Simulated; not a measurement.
Input

```
crystal:
  periodic: [false, false, false]
  atoms:
    - { symbol: Al, position_ang: [0.077323, -0.54899, -0.338113] }
    - { symbol: Cl, position_ang: [-0.183013, 0.229559, 2.983942] }
    - { symbol: F, position_ang: [1.502959, 0.251813, -0.65191] }
    - { symbol: F, position_ang: [-1.383661, 0.041831, -0.876122] }
    - { symbol: "N", position_ang: [0.124381, -2.197733, 0.543557] }
    - { symbol: H, position_ang: [-0.667525, -2.844058, 0.479031] }
    - { symbol: H, position_ang: [1.00247, -2.718725, 0.625073] }
    - { symbol: H, position_ang: [-0.085734, -0.996198, 2.433443] }
basis:
  gaussian: { orbitals: def2-SVP }
hamiltonian:
  xc: pbe
  dispersion: d4
relax:
  f_tol: 0.03
  max_steps: 50
output:
  orbitals: {}
```

Launched as:

```sh
dft run input.yaml --threads 2 --pin off --max-ram 3072MiB --backend cpu --events-out ev --progress --plain --runs-dir out
```

The fields are those of the run's last geometry, not of the input's.

These are results of an electronic-structure code, RKS PBE-D4/def2-SVP, not measurements.

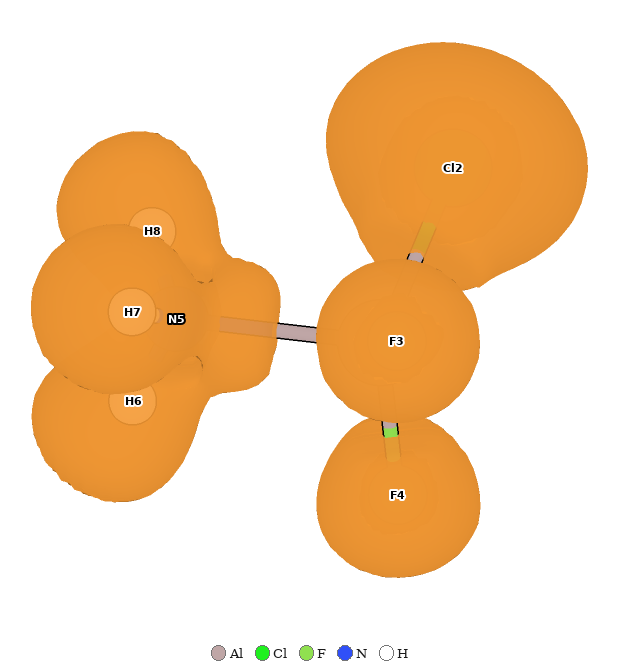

AlClF$_{2}$H$_{3}$N. Isosurface of the ELF at 0.75 (orange), seen at a tilt. Core shells and regions of very low density are left out.

### Identify the bonds, lone pairs and shells in this picture.

The surface consists of one region on Cl in which the atom's valence shell and bonds are merged, two regions wrapped around F (the valence shell of each) and one joined region spread over several atoms (H, N), in which their bonds and any lone pairs are merged.

Values along some short contacts:
Al–F (1.68 Å): the ELF peaks at about 0.85 in the valence shell of F, 0.5 Å from its nucleus, and is about 0.30 at the midpoint. Al–N (2.02 Å): the ELF peaks at about 0.95 between the atoms, as expected for a shared but strongly polarised pair.

The PBE-D4/def2-SVP relaxation behind this (8 atoms in its input) needed 13 s of wall time on 2 threads of Intel Xeon 6975P-C (Granite Rapids), with a peak memory of 0.17 GiB. The host was shared, and the program was a development build.
